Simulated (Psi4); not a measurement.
# C2H3Al (AlH2(CCH)) at HF/STO-3G

Aim: the vertical singlet–triplet gap of C2H3Al (AlH2(CCH)) at HF/STO-3G, from 2 runs. 

The calculation is run with Psi4 1.11.

### 1 Starting point

C2H3Al has 6 atoms, charge 0, and is taken as a singlet. As SMILES, `[H][Al]([H])[C]#C`. Geometry: a GFN2-xTB relaxation, a rough one for these elements and not checked as a minimum.

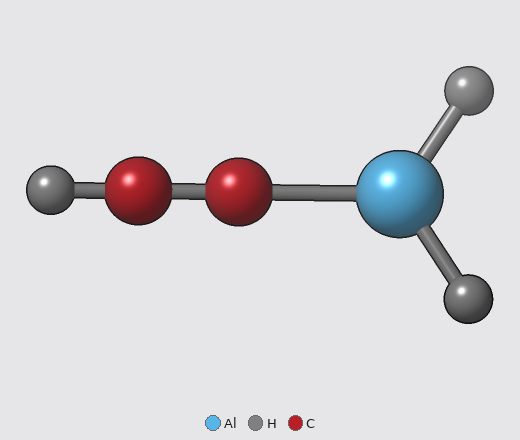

Viewed from a chosen angle; aluminium blue, hydrogen grey, carbon red.

### 2 Energy and gradient at HF/STO-3G

File job.py:

```python
import psi4

psi4.set_memory('1600 MB')
psi4.set_num_threads(1)
psi4.core.set_output_file('run.log', False)

molecule = psi4.geometry("""
0 1
Al     0.636700     1.104060     0.008270
H      2.184640     1.168380     0.055200
H     -0.074300     2.481620    -0.025410
C     -0.337220    -0.577860    -0.007010
C     -0.942540    -1.629920    -0.012640
H     -1.467290    -2.546290    -0.018410
units angstrom
symmetry c1
""")

psi4.set_options({
    'reference': 'rhf',
    'puream': True,
    'e_convergence': 1e-09,
    'd_convergence': 1e-08,
    'scf_type': 'pk',
})

result, w = psi4.gradient("hf/STO-3G", return_wfn=True)
print('gradient / Eh bohr^-1')
print(result.np.round(6))
print(f'energy = {w.energy():.10f} Eh')
```

Launch:

```
$ python job.py
```

run.log:

```text
gradient() will perform analytic gradient computation.

   => Loading Basis Set <=

    Name: STO-3G
    Role: ORBITAL
    Keyword: BASIS

         ---------------------------------------------------------
                                   SCF
                              RHF Reference
                        1 Threads,   1525 MiB Core
         ---------------------------------------------------------

  ==> Geometry <==

    Molecular point group: c1
    Full point group: C1

    Geometry (in Angstrom), charge = 0, multiplicity = 1:

       Center              X                  Y                   Z               Mass
    ------------   -----------------  -----------------  -----------------  -----------------
         AL           0.590961515679     1.022433800880     0.008292102161    26.981538530000
         H            2.138901515679     1.086753800880     0.055222102161     1.007825032230
         H           -0.120038484321     2.399993800880    -0.025387897839     1.007825032230
         C           -0.382958484321    -0.659486199120    -0.006987897839    12.000000000000
         C           -0.988278484321    -1.711546199120    -0.012617897839    12.000000000000
         H           -1.513028484321    -2.627916199120    -0.018387897839     1.007825032230

  Running in c1 symmetry.

  Rotational constants: A =      4.89508  B =      0.15475  C =      0.15001 [cm^-1]
  Rotational constants: A = 146750.69583  B =   4639.35811  C =   4497.18894 [MHz]
  Nuclear repulsion =   68.903994349311347

  Charge       = 0
  Multiplicity = 1
  Electrons    = 28
  Nalpha       = 14
  Nbeta        = 14

  ==> Algorithm <==

  SCF Algorithm Type is PK.
  DIIS enabled.
  MOM disabled.
  Fractional occupation disabled.
  Guess Type is SAD.
  Energy threshold   = 1.00e-09
  Density threshold  = 1.00e-08
  Integral threshold = 1.00e-12

  ==> Primary Basis <==

  Basis Set: STO-3G
    Blend: STO-3G
    Number of shells: 14
    Number of basis functions: 22
    Number of Cartesian functions: 22
    Spherical Harmonics?: true
    Max angular momentum: 1

  ==> Integral Setup <==

  Using in-core PK algorithm.
   Calculation information:
      Number of atoms:                   6
      Number of AO shells:              14
      Number of primitives:             42
      Number of atomic orbitals:        22
      Number of basis functions:        22

      Integral cutoff                 1.00e-12
      Number of threads:                 1

  Performing in-core PK
  Using 64262 doubles for integral storage.
  We computed 5141 shell quartets total.
  Whereas there are 5565 unique shell quartets.

  ==> DiskJK: Disk-Based J/K Matrices <==

    J tasked:                  Yes
    K tasked:                  Yes
    wK tasked:                  No
    Memory [MiB]:             1144
    Schwarz Cutoff:          1E-12

  Minimum eigenvalue in the overlap matrix is 1.4248584635E-01.
  Reciprocal condition number of the overlap matrix is 7.0666778988E-02.
    Using symmetric orthogonalization.

  ==> Pre-Iterations <==

  SCF Guess: Superposition of Atomic Densities via on-the-fly atomic UHF (no occupation information).

   -------------------------
    Irrep   Nso     Nmo
   -------------------------
     A         22      22
   -------------------------
    Total      22      22
   -------------------------

  ==> Iterations <==

                        Total Energy        Delta E     RMS |[F,P]|

   @RHF iter SAD:  -312.85268118785621   -3.12853e+02   0.00000e+00
   @RHF iter   1:  -315.46368445370774   -2.61100e+00   6.74481e-03 ADIIS/DIIS
   @RHF iter   2:  -315.48064749844281   -1.69630e-02   1.16850e-03 ADIIS/DIIS
   @RHF iter   3:  -315.48089802864115   -2.50530e-04   6.21380e-04 ADIIS/DIIS
   @RHF iter   4:  -315.48099821579285   -1.00187e-04   1.73526e-04 ADIIS/DIIS
   @RHF iter   5:  -315.48100972897288   -1.15132e-05   3.68057e-05 DIIS
   @RHF iter   6:  -315.48101176440332   -2.03543e-06   1.83057e-05 DIIS
   @RHF iter   7:  -315.48101249693053   -7.32527e-07   1.91522e-06 DIIS
   @RHF iter   8:  -315.48101250253222   -5.60169e-09   2.85118e-07 DIIS
   @RHF iter   9:  -315.48101250255974   -2.75122e-11   5.45825e-08 DIIS
   @RHF iter  10:  -315.48101250256104   -1.30740e-12   2.92188e-09 DIIS
  Energy and wave function converged.

  ==> Post-Iterations <==

    Orbital Energies [Eh]
    ---------------------

    Doubly Occupied:

       1A    -57.824322     2A    -10.939145     3A    -10.893505
       4A     -4.746571     5A     -2.975011     6A     -2.974080
       7A     -2.973360     8A     -0.902337     9A     -0.644449
      10A     -0.528359    11A     -0.399700    12A     -0.359531
      13A     -0.304347    14A     -0.296751

    Virtual:

      15A      0.282248    16A      0.412904    17A      0.423099
      18A      0.476715    19A      0.638550    20A      0.706221
      21A      0.724534    22A      1.441358

    Final Occupation by Irrep:
              A
    DOCC [    14 ]
    NA   [    14 ]
    NB   [    14 ]

  @RHF Final Energy:  -315.48101250256104

   => Energetics <=

    Nuclear Repulsion Energy =             68.9039943493113469
    One-Electron Energy =                -575.2470758959581190
    Two-Electron Energy =                 190.8620690440856720
    Total Energy =                       -315.4810125025611001

Computation Completed

Properties will be evaluated at   0.000000,   0.000000,   0.000000 [a0]

Properties computed using the SCF density matrix

 Multipole Moments:

 ------------------------------------------------------------------------------------
     Multipole            Electronic (a.u.)      Nuclear  (a.u.)        Total (a.u.)
 ------------------------------------------------------------------------------------

 L = 1.  Multiply by 2.5417464519 to convert [e a0] to [Debye]
 Dipole X            :          0.1892898           -0.0738648            0.1154250
 Dipole Y            :          0.3433422           -0.1430968            0.2002454
 Dipole Z            :         -0.0008016            0.0030403            0.0022387
 Magnitude           :                                                    0.2311410

 ------------------------------------------------------------------------------------

	total time  =          0 seconds =       0.00 minutes

         ------------------------------------------------------------
                                   SCF GRAD
         ------------------------------------------------------------

  ==> Geometry <==

    Molecular point group: c1
    Full point group: C1

    Geometry (in Angstrom), charge = 0, multiplicity = 1:

       Center              X                  Y                   Z               Mass
    ------------   -----------------  -----------------  -----------------  -----------------
         AL           0.590961515679     1.022433800880     0.008292102161    26.981538530000
         H            2.138901515679     1.086753800880     0.055222102161     1.007825032230
         H           -0.120038484321     2.399993800880    -0.025387897839     1.007825032230
         C           -0.382958484321    -0.659486199120    -0.006987897839    12.000000000000
         C           -0.988278484321    -1.711546199120    -0.012617897839    12.000000000000
         H           -1.513028484321    -2.627916199120    -0.018387897839     1.007825032230

  Nuclear repulsion =   68.903994349311347

  ==> Basis Set <==

  Basis Set: STO-3G
    Blend: STO-3G
    Number of shells: 14
    Number of basis functions: 22
    Number of Cartesian functions: 22
    Spherical Harmonics?: true
    Max angular momentum: 1

  ==> DirectJKGrad: Integral-Direct SCF Gradients <==

    Gradient:                    1
    J tasked:                  Yes
    K tasked:                  Yes
    wK tasked:                  No
    Integrals threads:           1
    Schwarz Cutoff:          1E-12

  -Total Gradient:
     Atom            X                  Y                   Z
    ------   -----------------  -----------------  -----------------
       1       -0.006316527792    -0.011124388266    -0.000039697255
       2        0.034483117088     0.009097022386     0.000974664542
       3       -0.009232779663     0.034721475140    -0.000587159868
       4        0.031384516523     0.054722132068     0.000031231325
       5       -0.055275314968    -0.095822267121    -0.000419287493
       6        0.004956988813     0.008406025792     0.000040248749

	total time  =          0 seconds =       0.00 minutes
```

The script printed:

```text
gradient / Eh bohr^-1
[[-6.3170e-03 -1.1124e-02 -4.0000e-05]
 [ 3.4483e-02  9.0970e-03  9.7500e-04]
 [-9.2330e-03  3.4721e-02 -5.8700e-04]
 [ 3.1385e-02  5.4722e-02  3.1000e-05]
 [-5.5275e-02 -9.5822e-02 -4.1900e-04]
 [ 4.9570e-03  8.4060e-03  4.0000e-05]]
energy = -315.4810125026 Eh
```

It took 1.6 s on 1 thread of Intel Xeon Platinum 8488C (Sapphire Rapids), shared host; peak memory 0.18 GiB.

[end of part 1 of 2]
